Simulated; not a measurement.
# How basis sets differ on CHClFNSi (SMILES N#C[SiH](F)Cl)

The species is CHClFNSi (6 atoms), meant as a singlet with charge 0. SMILES: `N#C[SiH](F)Cl`. The shape is that of a PBE0-D4/def2-TZVP optimisation.

Quantity: the dipole moment, in D. The values are calculated.

| level | kind | program | value (D) | CPU time |
| --- | --- | --- | --- | --- |
| HF/STO-3G | Hartree–Fock | unnamed code | 2.84 | 0.43 s |
| HF/3-21G | Hartree–Fock | unnamed code | 2.54 | 0.69 s |
| HF/def2-SVP | Hartree–Fock | unnamed code | 2.68 | 1.5 s |
| HF/def2-TZVP | Hartree–Fock | unnamed code | 2.82 | 8 s |

The values span 2.54 to 2.84 D. Sets without polarisation functions give poor dipoles. CPU times are rough (shared hosts): they show what a rung costs within a factor of a few.

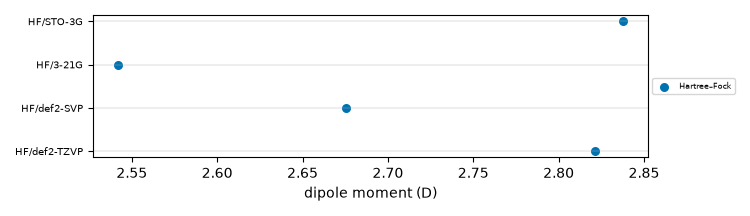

The values of the table, level by level.

Hardware used for the timed runs behind this: one thread of AMD EPYC 9R45 (Zen 5). The machines were shared, and the program was a development build.
